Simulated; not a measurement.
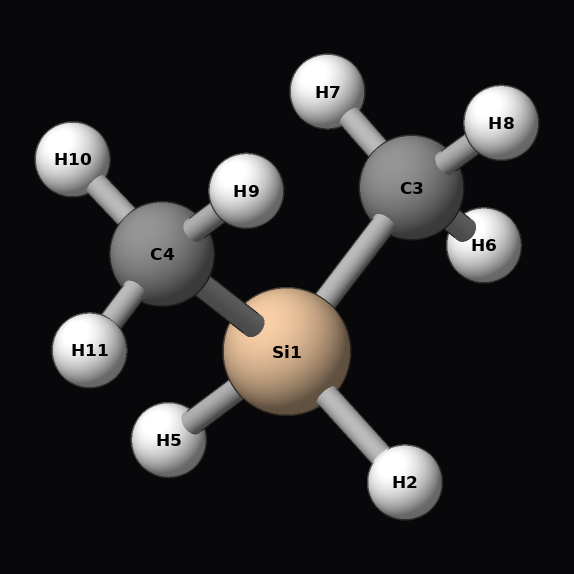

The questions are on Mulliken charges. The computed structure is the end point of a PBE0-D4/def2-TZVP optimisation. Properties computed with RKS PBE0-D4/def2-TZVP.

Give the Mulliken charges atom by atom.

```
atom  value (e)
 Si1       0.24
  H2      −0.04
  C3      −0.50
  C4      −0.50
  H5      −0.04
  H6       0.14
  H7       0.14
  H8       0.14
  H9       0.14
 H10       0.14
 H11       0.14
```

Mulliken values depend strongly on the basis set and can even reverse the polarity of a bond.

Timing: the PBE0-D4/def2-TZVP vibrational analysis behind this (11 atoms in its input) needed 30 s on 8 threads of Arm Neoverse V2. The host was shared, and the program was a development build.
